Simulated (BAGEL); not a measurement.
# RI-MP2/6-31G(d) (density fitting with cc-pvqz-jkfit, spherical functions) run of C3H10NP (SMILES CP(C)(C)=N)

Aim: the energy change on altering one bond length of C3H10NP at RI-MP2/6-31G* (density fitting with cc-pvqz-jkfit, spherical functions), from 2 runs. 

The results are computed with BAGEL 1.2.2.

3 further runs of the same task are left out: 3 set aside as unsound or not needed. Runs told in other sessions of the task aren't counted.

**1. Starting point**

C3H10NP has 15 atoms, charge 0, and is taken as a singlet. As SMILES, `CP(C)(C)=N`. The shape is that of a PBE0-D4/def2-TZVP optimisation.

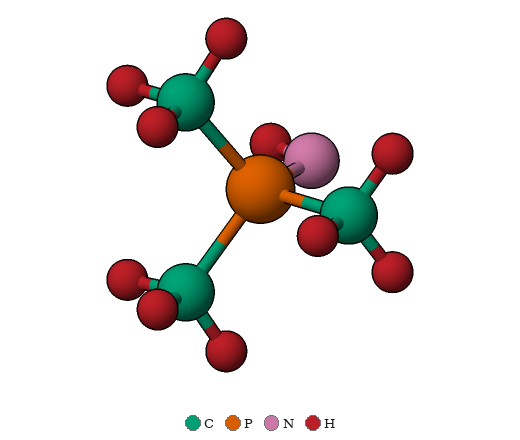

The structure, seen from a chosen angle (carbon teal, phosphorus orange, nitrogen pink, hydrogen red).

**2. A single-point energy at RI-MP2/6-31G(d) (density fitting with cc-pvqz-jkfit, spherical functions)**

job.json

```json
{ "bagel" : [

{
  "title" : "molecule",
  "basis" : "6-31gs.json",
  "df_basis" : "cc-pvqz-jkfit",
  "angstrom" : true,
  "geometry" : [
    { "atom" : "C", "xyz" : [   -1.617390,    0.188470,    0.317020 ] },
    { "atom" : "P", "xyz" : [    0.100190,    0.341500,   -0.267080 ] },
    { "atom" : "C", "xyz" : [    1.053810,    0.152060,    1.272220 ] },
    { "atom" : "C", "xyz" : [    0.407880,   -1.175430,   -1.185510 ] },
    { "atom" : "N", "xyz" : [    0.450250,    1.537900,   -1.200290 ] },
    { "atom" : "H", "xyz" : [   -1.860440,    1.052310,    0.939680 ] },
    { "atom" : "H", "xyz" : [   -1.778920,   -0.722680,    0.897680 ] },
    { "atom" : "H", "xyz" : [   -2.281940,    0.192170,   -0.548560 ] },
    { "atom" : "H", "xyz" : [    0.868540,    1.015650,    1.914770 ] },
    { "atom" : "H", "xyz" : [    2.116300,    0.131260,    1.024150 ] },
    { "atom" : "H", "xyz" : [    0.787840,   -0.757150,    1.816300 ] },
    { "atom" : "H", "xyz" : [    0.182960,   -2.059590,   -0.587070 ] },
    { "atom" : "H", "xyz" : [    1.455280,   -1.192510,   -1.488920 ] },
    { "atom" : "H", "xyz" : [   -0.211330,   -1.170900,   -2.083270 ] },
    { "atom" : "H", "xyz" : [    0.326970,    2.466920,   -0.821150 ] }
  ]
},
{ "title" : "hf" },
{ "title" : "mp2", "ncore" : 9 }

]}
```

The basis set 6-31G* is read from a file made from the Basis Set Exchange's data (not shown).

Launch:

```sh
BAGEL_NUM_THREADS=1 BAGEL job.json > job.out
```

The log of the run:

```text
* using 1 threads per process

  ===============================================================
  ===============================================================

  *** Geometry ***

  { "atom" : "C", "xyz" : [     -3.056424,      0.356157,      0.599081 ] },
  { "atom" : "P", "xyz" : [      0.189332,      0.645341,     -0.504708 ] },
  { "atom" : "C", "xyz" : [      1.991412,      0.287352,      2.404147 ] },
  { "atom" : "C", "xyz" : [      0.770781,     -2.221241,     -2.240289 ] },
  { "atom" : "N", "xyz" : [      0.850849,      2.906210,     -2.268219 ] },
  { "atom" : "H", "xyz" : [     -3.515722,      1.988578,      1.775738 ] },
  { "atom" : "H", "xyz" : [     -3.361672,     -1.365667,      1.696369 ] },
  { "atom" : "H", "xyz" : [     -4.312242,      0.363149,     -1.036628 ] },
  { "atom" : "H", "xyz" : [      1.641303,      1.919300,      3.618391 ] },
  { "atom" : "H", "xyz" : [      3.999227,      0.248045,      1.935363 ] },
  { "atom" : "H", "xyz" : [      1.488802,     -1.430806,      3.432310 ] },
  { "atom" : "H", "xyz" : [      0.345744,     -3.892061,     -1.109402 ] },
  { "atom" : "H", "xyz" : [      2.750081,     -2.253517,     -2.813651 ] },
  { "atom" : "H", "xyz" : [     -0.399356,     -2.212680,     -3.936810 ] },
  { "atom" : "H", "xyz" : [      0.617884,      4.661803,     -1.551749 ] },

  Number of auxiliary basis functions:     1082

  Since a DF basis is specified, we compute 2- and 3-index integrals:
    o Being stored without compression. Storage requirement is 0.076 GB

  Number of basis functions:       94
  Number of electrons      :       50

    * METHOD: MOLECULE                             1.72

  *** RHF ***

  === Nuclear Repulsion ===
   259.4875273337

      * DIIS with orbital gradients will be used.

  === RHF iteration (6-31gs.json) ===
      0       -514.30176573          0.01831987           0.28
      1       -514.49248114          0.01045051           0.27
      2       -514.57212612          0.00208085           0.27
      3       -514.57552900          0.00060843           0.27
      4       -514.57582734          0.00006201           0.28
      5       -514.57583368          0.00001539           0.28
      6       -514.57583421          0.00000609           0.28
      7       -514.57583429          0.00000246           0.27
      8       -514.57583431          0.00000053           0.27
      9       -514.57583431          0.00000016           0.28
     10       -514.57583431          0.00000007           0.28
     11       -514.57583431          0.00000002           0.28
     12       -514.57583431          0.00000001           0.28
    * SCF iteration converged.

    * Permanent dipole moment:
           (    0.448926,     0.834818,    -1.222820) a.u.

    * METHOD: HF                                   4.12

  *** RHF ***

  === Nuclear Repulsion ===
   259.4875273337

      * DIIS with orbital gradients will be used.

  === RHF iteration (6-31gs.json) ===
      0       -514.57583431          0.00000000           0.29
    * SCF iteration converged.

    * Permanent dipole moment:
           (    0.448926,     0.834818,    -1.222820) a.u.

  === DF-MP2 calculation ===

    * freezing 9 orbitals
    * 3-index integral transformation done
    * assembly done

      MP2 correlation energy:   -0.6654865444      0.20

      MP2 total energy:       -515.2413208504

    * METHOD: MP2                                  0.82

  ===============================================================
```

It took 6.9 s on 1 thread of Arm Neoverse V1, shared host; peak memory 0.27 GiB.

**3. The distorted shape**

job.json

```json
{ "bagel" : [

{
  "title" : "molecule",
  "basis" : "6-31gs.json",
  "df_basis" : "cc-pvqz-jkfit",
  "angstrom" : true,
  "geometry" : [
    { "atom" : "C", "xyz" : [      -1.663550,       0.416039,       0.454803 ] },
    { "atom" : "P", "xyz" : [       0.054030,       0.569069,      -0.129297 ] },
    { "atom" : "C", "xyz" : [       1.007650,       0.379629,       1.410003 ] },
    { "atom" : "C", "xyz" : [       0.407880,      -1.175430,      -1.185510 ] },
    { "atom" : "N", "xyz" : [       0.404090,       1.765469,      -1.062507 ] },
    { "atom" : "H", "xyz" : [      -1.906600,       1.279879,       1.077463 ] },
    { "atom" : "H", "xyz" : [      -1.825080,      -0.495111,       1.035463 ] },
    { "atom" : "H", "xyz" : [      -2.328100,       0.419739,      -0.410777 ] },
    { "atom" : "H", "xyz" : [       0.822380,       1.243219,       2.052553 ] },
    { "atom" : "H", "xyz" : [       2.070140,       0.358829,       1.161933 ] },
    { "atom" : "H", "xyz" : [       0.741680,      -0.529581,       1.954083 ] },
    { "atom" : "H", "xyz" : [       0.182960,      -2.059590,      -0.587070 ] },
    { "atom" : "H", "xyz" : [       1.455280,      -1.192510,      -1.488920 ] },
    { "atom" : "H", "xyz" : [      -0.211330,      -1.170900,      -2.083270 ] },
    { "atom" : "H", "xyz" : [       0.280810,       2.694489,      -0.683367 ] }
  ]
},

{ "title" : "hf" },

{ "title" : "mp2", "ncore" : 9 }

]}
```

The basis set 6-31G* is read from a file made from the Basis Set Exchange's data (not shown).

Launch:

```sh
BAGEL_NUM_THREADS=1 BAGEL job.json > job.out
```

The log of the run:

```text
* using 1 threads per process

  ===============================================================
  ===============================================================

  *** Geometry ***

  { "atom" : "C", "xyz" : [     -3.143654,      0.786200,      0.859453 ] },
  { "atom" : "P", "xyz" : [      0.102102,      1.075385,     -0.244336 ] },
  { "atom" : "C", "xyz" : [      1.904183,      0.717395,      2.664520 ] },
  { "atom" : "C", "xyz" : [      0.770781,     -2.221241,     -2.240289 ] },
  { "atom" : "N", "xyz" : [      0.763619,      3.336253,     -2.007847 ] },
  { "atom" : "H", "xyz" : [     -3.602952,      2.418621,      2.036110 ] },
  { "atom" : "H", "xyz" : [     -3.448901,     -0.935624,      1.956741 ] },
  { "atom" : "H", "xyz" : [     -4.399471,      0.793192,     -0.776256 ] },
  { "atom" : "H", "xyz" : [      1.554073,      2.349343,      3.878763 ] },
  { "atom" : "H", "xyz" : [      3.911998,      0.678089,      2.195735 ] },
  { "atom" : "H", "xyz" : [      1.401572,     -1.000763,      3.692682 ] },
  { "atom" : "H", "xyz" : [      0.345744,     -3.892061,     -1.109402 ] },
  { "atom" : "H", "xyz" : [      2.750081,     -2.253517,     -2.813651 ] },
  { "atom" : "H", "xyz" : [     -0.399356,     -2.212680,     -3.936810 ] },
  { "atom" : "H", "xyz" : [      0.530654,      5.091846,     -1.291376 ] },

  Number of auxiliary basis functions:     1082

  Since a DF basis is specified, we compute 2- and 3-index integrals:
    o Being stored without compression. Storage requirement is 0.076 GB

  Number of basis functions:       94
  Number of electrons      :       50

    * METHOD: MOLECULE                             1.72

  *** RHF ***

  === Nuclear Repulsion ===
   252.3706850518

      * DIIS with orbital gradients will be used.

  === RHF iteration (6-31gs.json) ===
      0       -514.28650018          0.01819391           0.31
      1       -514.47093132          0.01056081           0.30
      2       -514.55193035          0.00205558           0.31
      3       -514.55530330          0.00058724           0.31
      4       -514.55559485          0.00006560           0.31
      5       -514.55560245          0.00001604           0.29
      6       -514.55560312          0.00000636           0.29
      7       -514.55560323          0.00000213           0.29
      8       -514.55560324          0.00000048           0.29
      9       -514.55560324          0.00000017           0.30
     10       -514.55560324          0.00000008           0.31
     11       -514.55560324          0.00000002           0.30
     12       -514.55560324          0.00000001           0.30
    * SCF iteration converged.

    * Permanent dipole moment:
           (    0.470901,     0.748679,    -1.287574) a.u.

    * METHOD: HF                                   4.50

  *** RHF ***

  === Nuclear Repulsion ===
   252.3706850518

      * DIIS with orbital gradients will be used.

  === RHF iteration (6-31gs.json) ===
      0       -514.55560324          0.00000000           0.31
    * SCF iteration converged.

    * Permanent dipole moment:
           (    0.470901,     0.748680,    -1.287574) a.u.

  === DF-MP2 calculation ===

    * freezing 9 orbitals
    * 3-index integral transformation done
    * assembly done

      MP2 correlation energy:   -0.6664016005      0.21

      MP2 total energy:       -515.2220048400

    * METHOD: MP2                                  0.86

  ===============================================================
```

Wall time 7.5 s (1 thread of Arm Neoverse V1, shared host); peak memory 0.27 GiB.

**4. What came out**

At RI-MP2/6-31G* (density fitting with cc-pvqz-jkfit, spherical functions), 9 core orbitals frozen:

```
                                                         quantity          value
                                        first shape: total energy  -515.24132 Eh
         first shape: correlation energy (9 core orbitals frozen)     -665.5 mEh
                                    distorted shape: total energy  -515.22200 Eh
     distorted shape: correlation energy (9 core orbitals frozen)     -666.4 mEh
energy change with the P2–C4 bond stretched from 1.800 to 2.070 Å       0.526 eV
```

**Reading.** With the P2–C4 bond stretched from 1.800 to 2.070 Å the energy rises by 0.53 eV (50.7 kJ/mol). The first shape isn't relaxed at this level, so the change isn't measured from a minimum.
